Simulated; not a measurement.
Ce⁺ (Z = 58, 57 electrons); electrons: [Kr] 4d10 4f1 5s2 5p5.75 5d2.25 (4f: 1 up, 0 down, 5p: 3 up, 2.75 down, 5d: 2.25 up, 0 down). All numbers are computed, not measured: scalar-relativistic Kohn-Sham, exchange-only B88, spin-polarised, spherical densities, finite nucleus (the in-house radial solver).

Wanted: the radial spin density.

The curve integrates to 3.5 unpaired electrons, held by 4f (+1), 5p (+0.25) and 5d (+2.25). Its largest value, 1.19 electrons/bohr, lies near r = 1.9 bohr. Regions of the opposite sign are negligible.

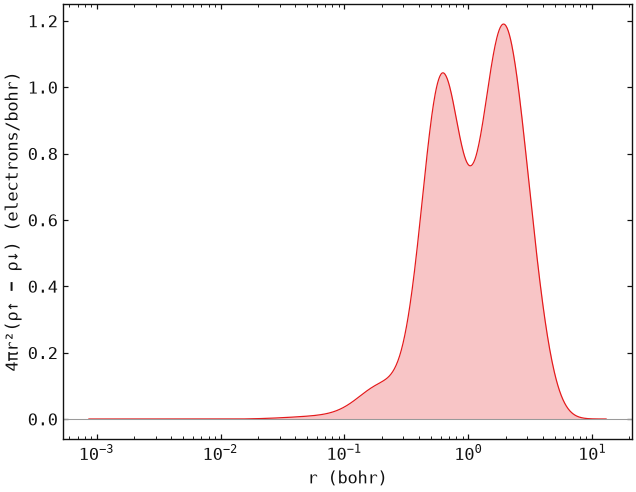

Time and hardware: the run behind this took 0.3 s (wall time) on one thread (processor not recorded).
